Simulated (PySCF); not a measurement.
# n-Butylgermane (C4H12Ge): NMR shifts in gas and solvents, part 2 of 2

PySCF 2.14.0. Atoms count from 0. The steps go on from the part before.

## Step 7: Shielding tensors: WP04/pcSseg-2 in chloroform

Job settings and geometry (Å):

```
{"job": {"kind": "nmr", "xc": "WP04", "basis": "pcSseg-2", "pop": false, "solvent": "chloroform"}, "charge": 0, "multiplicity": 1}
C      2.444826     0.365317     0.092742
C      0.982307     0.223496     0.475068
C      0.224961    -0.727822    -0.437301
C     -1.225416    -0.958925    -0.030774
Ge    -2.360544     0.642492    -0.076458
H      2.968427     1.056360     0.756750
H      2.549112     0.741803    -0.928587
H      2.959995    -0.598239     0.142546
H      0.504525     1.209800     0.457137
H      0.901311    -0.130320     1.509510
H      0.750828    -1.690472    -0.456897
H      0.263668    -0.345632    -1.464532
H     -1.693333    -1.693306    -0.691942
H     -1.277700    -1.372323     0.981457
H     -2.056091     1.605621     1.085651
H     -2.141719     1.399474    -1.401824
H     -3.842774     0.234046     0.018837
```

With the program's defaults for keys left out, this is: GIAO WP04/pcSseg-2 NMR shielding, non-relativistic, IEF-PCM chloroform.

The log of the run:

```text
coarse grid: 57800 points
cycle   1  E = -2252.2676140237  dE = -6.328e-01  |g| = 7.584e-01  |ddm| = 2.508e+00
cycle   2  E = -2252.1710489799  dE =  9.657e-02  |g| = 9.087e-01  |ddm| = 1.096e+00
cycle   3  E = -2252.3849602948  dE = -2.139e-01  |g| = 1.095e-01  |ddm| = 7.026e-01
cycle   4  E = -2252.3871530928  dE = -2.193e-03  |g| = 5.286e-02  |ddm| = 8.738e-02
cycle   5  E = -2252.3877039253  dE = -5.508e-04  |g| = 6.731e-03  |ddm| = 3.163e-02
cycle   6  E = -2252.3877131332  dE = -9.208e-06  |g| = 1.839e-03  |ddm| = 5.025e-03
final grid: 122336 points
cycle   7  E = -2252.3877098133  dE =  1.498e-07  |g| = 2.423e-03  |ddm| = 9.711e-03
cycle   8  E = -2252.3877083464  dE =  1.467e-06  |g| = 3.493e-03  |ddm| = 3.717e-03
cycle   9  E = -2252.3877112359  dE = -2.890e-06  |g| = 2.234e-04  |ddm| = 2.156e-03
cycle  10  E = -2252.3877112445  dE = -8.565e-09  |g| = 4.067e-05  |ddm| = 1.429e-04
cycle  11  E = -2252.3877112449  dE = -3.483e-10  |g| = 8.184e-06  |ddm| = 3.103e-05
converged SCF energy = -2252.3877112449

GIAO shielding tensors (ppm)
atom      isotropic    diamagn.    paramagn.     s11        s22        s33       span
  0 C      156.266     237.789     -81.523    144.940    148.951    174.906     29.966
  1 C      144.040     245.221    -101.181    132.234    142.355    157.530     25.296
  2 C      139.208     242.882    -103.674    125.378    136.985    155.261     29.883
  3 C      157.262     239.662     -82.400    146.978    150.562    174.247     27.269
  4 Ge    1477.328    2761.435   -1284.107   1403.178   1445.799   1583.006    179.828
  5 H       30.763      28.317       2.446     26.545     28.234     37.508     10.963
  6 H       31.031      30.030       1.001     27.132     29.509     36.452      9.320
  7 H       31.009      29.246       1.763     27.151     29.154     36.721      9.570
  8 H       30.475      35.037      -4.562     24.657     32.085     34.684     10.027
  9 H       30.704      33.285      -2.582     26.035     31.294     34.782      8.747
 10 H       30.194      31.982      -1.788     24.964     30.190     35.427     10.462
 11 H       30.497      33.610      -3.112     26.364     30.708     34.420      8.057
 12 H       30.681      29.104       1.577     25.095     29.589     37.358     12.263
 13 H       30.886      30.869       0.017     26.430     29.686     36.541     10.110
 14 H       28.206      30.676      -2.470     21.970     24.670     37.979     16.010
 15 H       28.472      30.480      -2.009     22.695     24.321     38.399     15.705
 16 H       28.355      28.695      -0.339     22.451     23.234     39.381     16.930
```

It took 75 s on 1 thread of Arm Neoverse V1, shared host; peak memory 1.9 GiB.

In short: δ C2 35.9, C1 31.1, C0 18.8, C3 17.8, H14 3.52, H10 1.52 ppm (means over like atoms).

## Step 8: Nuclear shieldings: wB97X-D/pcSseg-2 in chloroform

The job, as its differences from that of step 7:

```diff
@@ -1,2 +1,2 @@
-{"job": {"kind": "nmr", "xc": "WP04", "basis": "pcSseg-2", "pop": false, "solvent": "chloroform"}, "charge": 0, "multiplicity": 1}
+{"job": {"kind": "nmr", "xc": "wB97X-D", "basis": "pcSseg-2", "pop": false, "solvent": "chloroform"}, "charge": 0, "multiplicity": 1}
 C      2.444826     0.365317     0.092742
```

Level: GIAO wB97X-D/pcSseg-2 NMR shielding, non-relativistic, IEF-PCM chloroform.

The log of the run:

```text
coarse grid: 57800 points
cycle   1  E = -2236.7151629076  dE = -4.327e-01  |g| = 9.876e-01  |ddm| = 2.557e+00
cycle   2  E = -2236.7130565648  dE =  2.106e-03  |g| = 9.956e-01  |ddm| = 4.951e-01
cycle   3  E = -2236.7693979267  dE = -5.634e-02  |g| = 9.189e-02  |ddm| = 2.503e-01
cycle   4  E = -2236.7698633551  dE = -4.654e-04  |g| = 1.959e-02  |ddm| = 3.282e-02
cycle   5  E = -2236.7699562269  dE = -9.287e-05  |g| = 3.489e-03  |ddm| = 1.595e-02
cycle   6  E = -2236.7699605957  dE = -4.369e-06  |g| = 7.625e-04  |ddm| = 5.643e-03
final grid: 122336 points
cycle   7  E = -2236.7693245126  dE = -3.884e-06  |g| = 8.318e-04  |ddm| = 6.674e-03
cycle   8  E = -2236.7693245849  dE = -7.231e-08  |g| = 6.474e-04  |ddm| = 1.115e-03
cycle   9  E = -2236.7693246704  dE = -8.556e-08  |g| = 9.795e-05  |ddm| = 4.014e-04
cycle  10  E = -2236.7693246722  dE = -1.734e-09  |g| = 4.372e-05  |ddm| = 1.316e-04
cycle  11  E = -2236.7693246724  dE = -2.387e-10  |g| = 1.091e-05  |ddm| = 3.916e-05
converged SCF energy = -2236.7693246724

GIAO shielding tensors (ppm)
atom      isotropic    diamagn.    paramagn.     s11        s22        s33       span
  0 C      169.653     236.381     -66.728    157.959    162.530    188.471     30.512
  1 C      157.823     245.699     -87.877    146.118    156.764    170.586     24.469
  2 C      152.607     242.752     -90.145    139.316    150.331    168.175     28.859
  3 C      173.482     238.535     -65.053    162.950    166.084    191.412     28.462
  4 Ge    1544.798    2755.677   -1210.879   1460.950   1516.825   1656.619    195.669
  5 H       30.453      27.855       2.598     25.812     27.768     37.778     11.966
  6 H       30.775      29.251       1.524     26.530     29.130     36.665     10.135
  7 H       30.742      28.722       2.020     26.553     28.732     36.941     10.388
  8 H       30.176      34.341      -4.165     23.883     31.869     34.776     10.893
  9 H       30.461      32.694      -2.233     25.399     31.002     34.983      9.584
 10 H       29.912      31.625      -1.712     24.308     29.836     35.593     11.286
 11 H       30.257      33.014      -2.757     25.807     30.420     34.543      8.737
 12 H       30.404      28.875       1.529     24.233     29.150     37.829     13.596
 13 H       30.664      30.150       0.514     25.790     29.226     36.976     11.186
 14 H       27.525      29.676      -2.152     21.004     23.878     37.691     16.687
 15 H       27.823      29.520      -1.697     21.810     23.480     38.178     16.368
 16 H       27.680      28.188      -0.508     21.497     22.372     39.170     17.673
```

It took 1.7 min on 1 thread of Arm Neoverse V1, shared host; peak memory 2.1 GiB.

Key values: δ C2 34.5, C1 29.3, C0 17.5, C3 13.6, H14 3.94, H10 1.53 ppm (means over like atoms).

## Step 9: Comparing the runs: NMR shifts

Shifts (ppm) of some atoms, chosen among heavy atoms and hydrogens apart, means over like atoms, with basis size and wall time:

| run | C2 | C1 | C0 | C3 | H14 | H12 | Ge4 | functions | time |
| --- | --- | --- | --- | --- | --- | --- | --- | --- | --- |
| PBE0/pcSseg-2 | 34.7 | 29.1 | 17.2 | 13.9 | 4.04 | 1.09 | -218 | 375 | 89 s |
| KT3/pcSseg-2 | 36.5 | 30.7 | 17.9 | 16.1 | 3.92 | 1.20 | -219 | 375 | 95 s |
| wB97X-D/pcSseg-2 | 34.1 | 28.8 | 17.3 | 13.0 | 4.01 | 1.00 | -215 | 375 | 98 s |
| B97-2/pcSseg-2 | 34.8 | 29.4 | 17.6 | 14.7 | 4.01 | 1.10 | -214 | 375 | 72 s |
| WP04/pcSseg-2 in chloroform | 35.9 | 31.1 | 18.8 | 17.8 | 3.52 | 1.09 | -196 | 375 | 75 s |
| wB97X-D/pcSseg-2 in chloroform | 34.5 | 29.3 | 17.5 | 13.6 | 3.94 | 1.08 | -215 | 375 | 1.7 min |

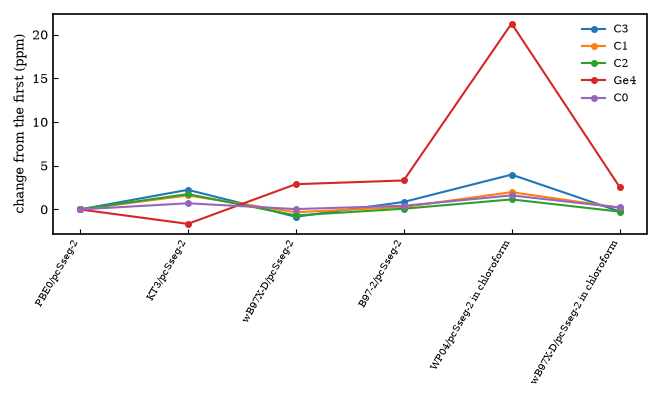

How five of the tabulated atoms move from run to run.

## Step 10: Summary of results

What follows sums up all 2 parts.

| quantity | value |
| --- | --- |
| point group | C1 |
| rotational constants (main isotopes) | 7.66, 1.17, 1.08 GHz |
| ¹³C shifts against TMS (PBE0/pcSseg-2) | 34.7, 29.1, 17.2, 13.9 ppm |
| ¹H shifts against TMS (PBE0/pcSseg-2, means over atoms taken as alike) | 4.04, 1.57, 1.34, 1.09, 0.96 ppm |
| ⁷³Ge shifts against GeMe4 (PBE0/pcSseg-2) | -218 ppm |
| surface potential, least and greatest | -0.14 V and 0.75 V |
| range of the shift of C3 (wB97X-D/pcSseg-2 runs) | 13.0 to 13.6 ppm |

**Reading.** Relaxing lowered the energy by 0.185 eV in 8 steps; the close pair that moved most is Ge4–H15, from 1.488 to 1.542 Å. At PBE0/pcSseg-2: Shielding is most anisotropic at Ge4 (span 195 ppm, paramagnetic term -1201 ppm). At one level, wB97X-D/pcSseg-2: Across the 2 runs the shift of C3 moves most, between 13.0 (wB97X-D/pcSseg-2) and 13.6 ppm (wB97X-D/pcSseg-2 in chloroform). Spin-orbit coupling is left out, which matters for shieldings and couplings at and beside the heavy atoms.
